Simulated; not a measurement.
Geometry relaxation, with input and output: GaBH3ClO (charge +1) (part 1 of 2)

GaBH3ClO, charge +1, multiplicity 2, computed with HF/3-21G, UHF.

The geometry was optimised with HF/3-21G. Figures and captions count atoms from 1; the log counts them from 0 in places.

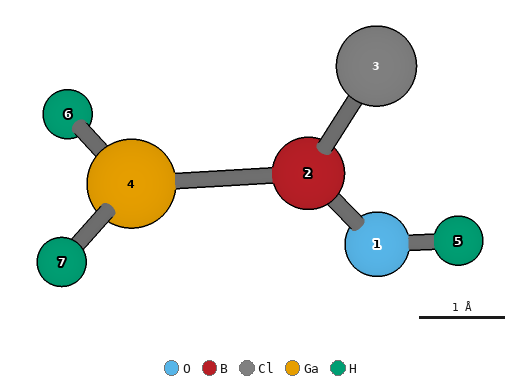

Fig. 1: The input geometry (ball-and-stick view, seen at a tilt; atoms are numbered from 1 in the order of the input). Sticks mark near contacts. Bond lengths as drawn: B–Cl 1.87 Å, B–Ga 2.11 Å, B–O 1.36 Å, Ga–H 1.58 Å and H–O 0.97 Å.

## Key numbers

| quantity | value |
| --- | --- |
| outcome | converged |
| total energy | −2471.681525 hartree |
| basis functions | 60 |
| largest force | 0.010 eV/Å |
| ⟨S²⟩ | 0.754 |
| SCF solution under orbital rotations | stable |
| hardware | 1 thread of Arm Neoverse V2, 24 GiB of memory available, shared host |
| wall time | 51 s |
| peak memory | 0.18 GiB |

## Input file
```yaml
crystal:
  periodic: [false, false, false]
  atoms:
    - {symbol: O, position_ang: [-0.821580, -1.217950, 0.897467]}
    - {symbol: B, position_ang: [0.006423, -0.663587, -0.025308]}
    - {symbol: Cl, position_ang: [0.956500, -1.829389, -1.133137]}
    - {symbol: Ga, position_ang: [0.213527, 1.433025, -0.202934]}
    - {symbol: H, position_ang: [-0.927741, -2.175016, 0.991660]}
    - {symbol: H, position_ang: [-0.736927, 2.251019, -1.167300]}
    - {symbol: H, position_ang: [1.309599, 2.201998, 0.639552]}
basis:
  gaussian:
    orbitals: 3-21G.json
total_charge: 1
magnetization:
  spin_polarized: true
  initial_magnetization: 1
hamiltonian:
  xc: hf
relax: {}
```

Command:
```bash
dft run job.yaml --threads 1 --pin off --max-ram 3480MiB --events-out events.jsonl --progress --plain --runs-dir runs
```

## What the program printed
```
The last accepted step is kept in runs//last_step.txt (removed where the run ends without a failure and the disk answers)
Functional definition: HF
  name "HF"
  exchange = exact_x
  correlation = 0
664 factors; integrals over basis functions are off by at most 1.2e-4 eV
mean field evaluation 1: about -67248.9800 eV, gradient 3.4e1 eV
mean field evaluation 2: about -67249.0841 eV, gradient 3.4e1 eV
mean field evaluation 4: about -67254.6008 eV, gradient 3.2e0 eV
mean field evaluation 8: about -67254.7774 eV, gradient 2.1e-1 eV
mean field evaluation 16: about -67254.7786 eV, gradient 5.7e-3 eV
mean field evaluation 32: about -67252.2911 eV, gradient 1.3e1 eV
mean field evaluation 64: about -67255.6780 eV, gradient 2.2e-1 eV
mean field evaluation 96: about -67254.8659 eV, gradient 1.8e0 eV
mean field evaluation 128: about -67252.6637 eV, gradient 4.6e0 eV
mean field evaluation 160: about -67255.1081 eV, gradient 1.6e0 eV
mean field -67255.68381830 eV, -2471.6007927825 hartree, gradient 1.7e-5 eV, S^2 0.771185; 3 other end points of the search recorded, 0 dependent functions left out
the calculation of the forces begins
reference -67255.68381830 eV, -2471.6007927825 hartree; 32, 31 occupied and 28, 29 virtual orbitals, 664 factors
relax step   1: F+E_penalty+E_count = -67255.68381830 eV  Δ(F+E_penalty+E_count) = +0.000e0 eV  max|allowed force component| = 5.508e0 eV/Å  Δτ_max = 0.0000 Å  (312 SCF iters, accepted)
these checks for a lower state are left out or cut short: starts, cluster_reference, orbital_swaps, neighbouring_geometries, increment
664 factors; integrals over basis functions are off by at most 1.3e-4 eV
mean field -67256.61153467 eV, -2471.6348857305 hartree, gradient 2.4e-5 eV, S^2 0.761167; 0 other end points of the search recorded, 0 dependent functions left out
[... from here on the field's lines of each further geometry are left out, up to the last ...]
relax step   2: F+E_penalty+E_count = -67256.61153467 eV  Δ(F+E_penalty+E_count) = -9.277e-1 eV  max|allowed force component| = 2.415e0 eV/Å  Δτ_max = 0.1968 Å  (46 SCF iters, accepted)
relax step   3: F+E_penalty+E_count = -67256.90299041 eV  Δ(F+E_penalty+E_count) = -2.915e-1 eV  max|allowed force component| = 8.914e-1 eV/Å  Δτ_max = 0.1160 Å  (44 SCF iters, accepted)
relax step   4: F+E_penalty+E_count = -67256.93676655 eV  Δ(F+E_penalty+E_count) = -3.378e-2 eV  max|allowed force component| = 6.078e-1 eV/Å  Δτ_max = 0.0949 Å  (40 SCF iters, accepted)
relax step   5: F+E_penalty+E_count = -67256.95806730 eV  Δ(F+E_penalty+E_count) = -2.130e-2 eV  max|allowed force component| = 3.371e-1 eV/Å  Δτ_max = 0.1361 Å  (41 SCF iters, accepted)
relax step   6: F+E_penalty+E_count = -67256.97629723 eV  Δ(F+E_penalty+E_count) = -1.823e-2 eV  max|allowed force component| = 1.848e-1 eV/Å  Δτ_max = 0.1702 Å  (41 SCF iters, accepted)
relax step   7: F+E_penalty+E_count = -67257.00095867 eV  Δ(F+E_penalty+E_count) = -2.466e-2 eV  max|allowed force component| = 3.805e-1 eV/Å  Δτ_max = 0.1936 Å  (43 SCF iters, accepted)
relax step   8: F+E_penalty+E_count = -67257.14998617 eV  Δ(F+E_penalty+E_count) = -1.490e-1 eV  max|allowed force component| = 5.985e-1 eV/Å  Δτ_max = 0.1957 Å  (43 SCF iters, accepted)
relax step   9: F+E_penalty+E_count = -67257.43941925 eV  Δ(F+E_penalty+E_count) = -2.894e-1 eV  max|allowed force component| = 5.846e-1 eV/Å  Δτ_max = 0.1952 Å  (48 SCF iters, accepted)
relax step  10: F+E_penalty+E_count = -67257.53933127 eV  Δ(F+E_penalty+E_count) = -9.991e-2 eV  max|allowed force component| = 1.663e0 eV/Å  Δτ_max = 0.1912 Å  (49 SCF iters, accepted)
relax step  11: F+E_penalty+E_count = -67257.68990061 eV  Δ(F+E_penalty+E_count) = -1.506e-1 eV  max|allowed force component| = 2.162e-1 eV/Å  Δτ_max = 0.1945 Å  (41 SCF iters, accepted)
relax step  12: F+E_penalty+E_count = -67257.65821362 eV  Δ(F+E_penalty+E_count) = +3.169e-2 eV  max|allowed force component| = 1.514e0 eV/Å  Δτ_max = 0.1112 Å  (45 SCF iters, rejected (line search))
relax step  13: F+E_penalty+E_count = -67257.71541530 eV  Δ(F+E_penalty+E_count) = -2.551e-2 eV  max|allowed force component| = 1.153e-1 eV/Å  Δτ_max = 0.0542 Å  (44 SCF iters, accepted)
relax step  14: F+E_penalty+E_count = -67257.73020706 eV  Δ(F+E_penalty+E_count) = -1.479e-2 eV  max|allowed force component| = 1.313e-1 eV/Å  Δτ_max = 0.0978 Å  (43 SCF iters, accepted)
relax step  15: F+E_penalty+E_count = -67257.73251501 eV  Δ(F+E_penalty+E_count) = -2.308e-3 eV  max|allowed force component| = 7.703e-2 eV/Å  Δτ_max = 0.0451 Å  (43 SCF iters, accepted)
relax step  16: F+E_penalty+E_count = -67257.73268341 eV  Δ(F+E_penalty+E_count) = -1.684e-4 eV  max|allowed force component| = 4.819e-2 eV/Å  Δτ_max = 0.0129 Å  (46 SCF iters, accepted)
relax step  17: F+E_penalty+E_count = -67257.73907691 eV  Δ(F+E_penalty+E_count) = -6.393e-3 eV  max|allowed force component| = 1.341e-1 eV/Å  Δτ_max = 0.1361 Å  (45 SCF iters, accepted)
relax step  18: F+E_penalty+E_count = -67257.74358503 eV  Δ(F+E_penalty+E_count) = -4.508e-3 eV  max|allowed force component| = 9.641e-2 eV/Å  Δτ_max = 0.0548 Å  (46 SCF iters, accepted)
relax step  19: F+E_penalty+E_count = -67257.75662791 eV  Δ(F+E_penalty+E_count) = -1.304e-2 eV  max|allowed force component| = 6.318e-1 eV/Å  Δτ_max = 0.1964 Å  (43 SCF iters, accepted)
relax step  20: F+E_penalty+E_count = -67257.76566637 eV  Δ(F+E_penalty+E_count) = -9.038e-3 eV  max|allowed force component| = 9.946e-1 eV/Å  Δτ_max = 0.1862 Å  (43 SCF iters, accepted)
relax step  21: F+E_penalty+E_count = -67257.83566481 eV  Δ(F+E_penalty+E_count) = -7.000e-2 eV  max|allowed force component| = 2.383e-1 eV/Å  Δτ_max = 0.1949 Å  (43 SCF iters, accepted)
relax step  22: F+E_penalty+E_count = -67257.86537139 eV  Δ(F+E_penalty+E_count) = -2.971e-2 eV  max|allowed force component| = 1.478e-1 eV/Å  Δτ_max = 0.1953 Å  (44 SCF iters, accepted)
relax step  23: F+E_penalty+E_count = -67257.87825365 eV  Δ(F+E_penalty+E_count) = -1.288e-2 eV  max|allowed force component| = 1.376e-1 eV/Å  Δτ_max = 0.1599 Å  (45 SCF iters, accepted)
relax step  24: F+E_penalty+E_count = -67257.88033658 eV  Δ(F+E_penalty+E_count) = -2.083e-3 eV  max|allowed force component| = 5.672e-2 eV/Å  Δτ_max = 0.0575 Å  (48 SCF iters, accepted)
relax step  25: F+E_penalty+E_count = -67257.88002425 eV  Δ(F+E_penalty+E_count) = +3.123e-4 eV  max|allowed force component| = 1.016e-1 eV/Å  Δτ_max = 0.0367 Å  (46 SCF iters, rejected (line search))
relax step  26: F+E_penalty+E_count = -67257.88066325 eV  Δ(F+E_penalty+E_count) = -3.267e-4 eV  max|allowed force component| = 9.349e-3 eV/Å  Δτ_max = 0.0180 Å  (47 SCF iters, accepted)
the calculation of the forces begins
reference -67257.88066699 eV, -2471.6815254829 hartree; 32, 31 occupied and 28, 29 virtual orbitals, 668 factors
relax step  27: F+E_penalty+E_count = -67257.88066699 eV  Δ(F+E_penalty+E_count) = -3.738e-6 eV  max|allowed force component| = 7.288e-3 eV/Å  Δτ_max = 0.0136 Å  (46 SCF iters, accepted)
668 factors; integrals over basis functions are off by at most 2.2e-4 eV
mean field evaluation 416: about -67257.7362 eV, gradient 2.6e0 eV
```

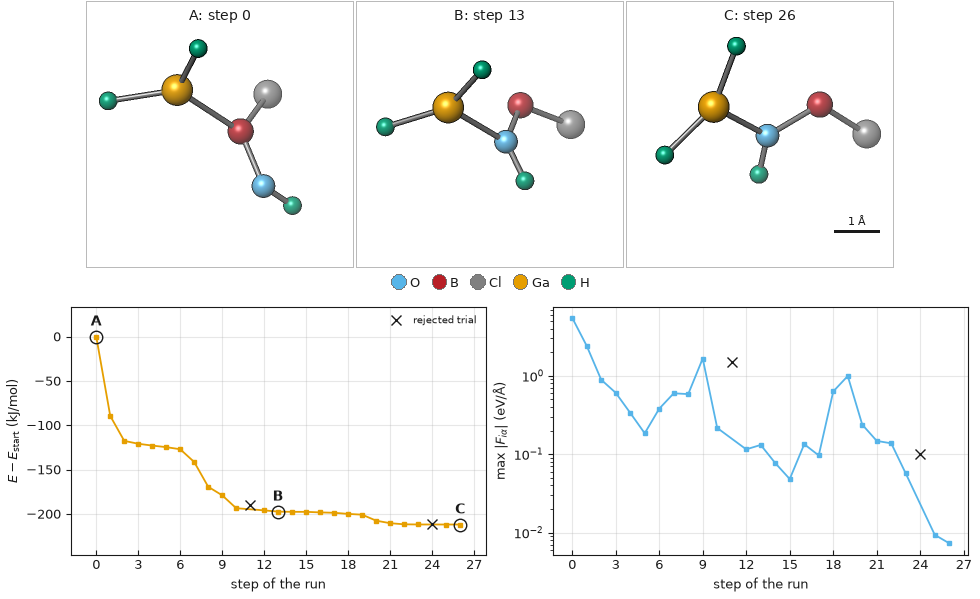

Fig. 2: Frames of the relaxation (ball-and-stick view, seen at a tilt) above the curves, on which the letters mark them (the first geometry is step 0 here and step 1 in the log).

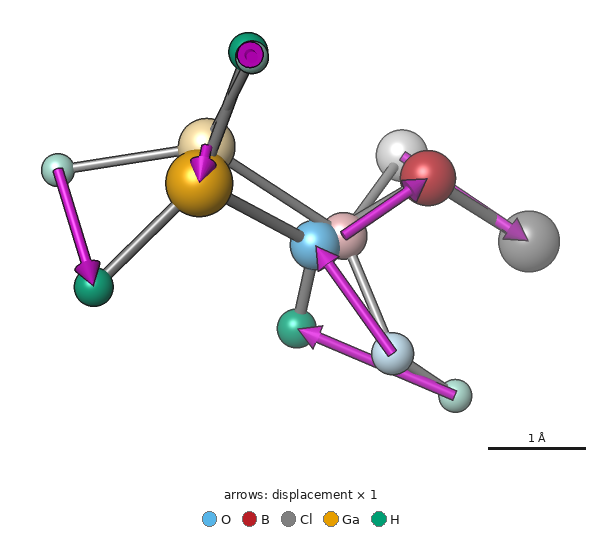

Fig. 3: Start (faint) and end (solid) with the displacements as pink arrows, at true length (ball-and-stick view, seen at a tilt). The two geometries are laid on each other by the best rigid fit. The largest move after the best rigid fit is that of H5, 1.79 Å. By element the largest moves are H 1.79 Å, Cl 1.60 Å, O 1.39 Å, B 1.10 Å, Ga 0.45 Å. Among the contacts that change: O1–Ga4 3.051 → 1.905 Å, B2–Ga4 2.114 → 2.963 Å, B2–Cl3 1.868 → 1.742 Å, O1–B2 1.358 → 1.433 Å. New bonds form: O1–Ga4 (3.05 → 1.90 Å). Bonds break: B2–Ga4 (2.11 → 2.96 Å). Among the angles that change: H6–Ga4–H7 119.3° → 145.7°, B2–O1–H5 122.5° → 117.3°, O1–B2–Cl3 117.3° → 121.7°. Over 26 geometry steps the energy falls by 212.0 kJ/mol. The largest force component goes from 5.5 to 0.0073 eV/Å. The line search rejected the trial steps at points 11, 24 (counted from 0) and went back. (Atoms are counted from 1 in the order of the input.)

```
mean field -67257.88066699 eV, -2471.6815254829 hartree, gradient 2.4e-5 eV, S^2 0.753743; 1 other end points of the search recorded, 0 dependent functions left out
the calculation of the forces begins
reference -67257.88066699 eV, -2471.6815254829 hartree; 32, 31 occupied and 28, 29 virtual orbitals, 668 factors
Total energy: -67257.88066699 eV, -2471.6815254829 hartree
Atom 0 at    -0.196452    -0.382764    -0.115949 Å, force    -0.006478     0.007288     0.000529 eV/Å
Atom 1 at     0.970080    -1.214355    -0.140008 Å, force    -0.000080    -0.000385    -0.000553 eV/Å
Atom 2 at     0.879098    -2.907201    -0.539478 Å, force    -0.000353    -0.000272     0.000031 eV/Å
Atom 3 at    -0.192089     1.474152     0.308868 Å, force    -0.000013    -0.001158     0.004834 eV/Å
Atom 4 at    -1.054894    -0.805232    -0.334074 Å, force     0.004501    -0.002819    -0.000378 eV/Å
Atom 5 at    -1.661785     1.936571     0.207940 Å, force     0.001490    -0.002324    -0.002447 eV/Å
Atom 6 at     1.255842     1.898929     0.612701 Å, force     0.000932    -0.000330    -0.002016 eV/Å
Dipole moment:    -0.465569     0.527182     0.053429 e Å
```

## Trajectory as extended XYZ (Å, eV, eV/Å), 27 frames, from step=1 to step=27
```
7
Properties=species:S:1:pos:R:3:forces:R:3 step=1 energy=-67255.68382
O    -0.8216   -1.2180    0.8975    1.4138   2.3326  -1.5379
B     0.0064   -0.6636   -0.0253   -1.1689  -5.5080   1.1742
Cl    0.9565   -1.8294   -1.1331   -0.1719   1.6476   0.2395
Ga    0.2135    1.4330   -0.2029    0.4049   3.5856  -0.3612
H    -0.9277   -2.1750    0.9917   -0.3005  -0.3349   0.3313
H    -0.7369    2.2510   -1.1673   -0.2461  -0.8576  -0.0619
H     1.3096    2.2020    0.6396    0.0687  -0.8652   0.2160
7
Properties=species:S:1:pos:R:3:forces:R:3 step=2 energy=-67256.61154
O    -0.8246   -1.1614    0.9025    0.6259   0.2560  -0.7020
B     0.0115   -0.7277   -0.0329    0.1817  -2.4152  -0.2714
Cl    1.0327   -1.7022   -1.2160   -0.6367   1.1397   0.7521
Ga    0.2370    1.5435   -0.2265    0.1052   1.6668  -0.0739
H    -0.9939   -2.1123    1.0683   -0.2364   0.2816   0.2754
H    -0.8516    2.1070   -1.2368    0.3031  -0.4722   0.2951
H     1.3888    2.0534    0.7413   -0.3428  -0.4567  -0.2752
7
Properties=species:S:1:pos:R:3:forces:R:3 step=3 energy=-67256.90299
O    -0.8089   -1.1480    0.8850   -0.1112  -0.8914   0.1018
B     0.0370   -0.8160   -0.0640    0.3916   0.0796  -0.4416
Cl    1.0645   -1.6285   -1.2500   -0.2211   0.1758   0.2552
Ga    0.2383    1.6595   -0.2249   -0.0364   0.0296   0.0420
H    -1.0547   -2.0713    1.1383   -0.0230   0.7001   0.0451
H    -0.8826    2.0296   -1.2525    0.2559  -0.0530   0.2247
H     1.4062    1.9748    0.7682   -0.2559  -0.0408  -0.2272
7
Properties=species:S:1:pos:R:3:forces:R:3 step=4 energy=-67256.93677
O    -0.7763   -1.0933    0.8495   -0.0276  -0.6078   0.0148
B     0.0822   -0.8275   -0.1157    0.1113   0.1061  -0.1228
Cl    1.0806   -1.6788   -1.2695   -0.0776   0.0289   0.0885
Ga    0.2117    1.6370   -0.1953    0.0039  -0.0781  -0.0066
H    -1.0703   -1.9799    1.1585    0.0196   0.4960  -0.0089
H    -0.8957    1.9984   -1.2128    0.0497   0.0260   0.0744
H     1.3676    1.9442    0.7854   -0.0793   0.0290  -0.0394
7
Properties=species:S:1:pos:R:3:forces:R:3 step=5 energy=-67256.95807
O    -0.7229   -1.0207    0.7919    0.0725  -0.3161  -0.0912
B     0.1508   -0.8594   -0.1927   -0.1154   0.0428   0.1262
Cl    1.0989   -1.8075   -1.2944   -0.0386   0.0065   0.0459
Ga    0.1831    1.6076   -0.1639    0.0189  -0.1074  -0.0227
H    -1.0859   -1.8462    1.1786    0.1008   0.3371  -0.1029
H    -0.9329    1.9901   -1.1492   -0.0664   0.0192  -0.0194
H     1.3087    1.9364    0.8298    0.0282   0.0179   0.0641
```
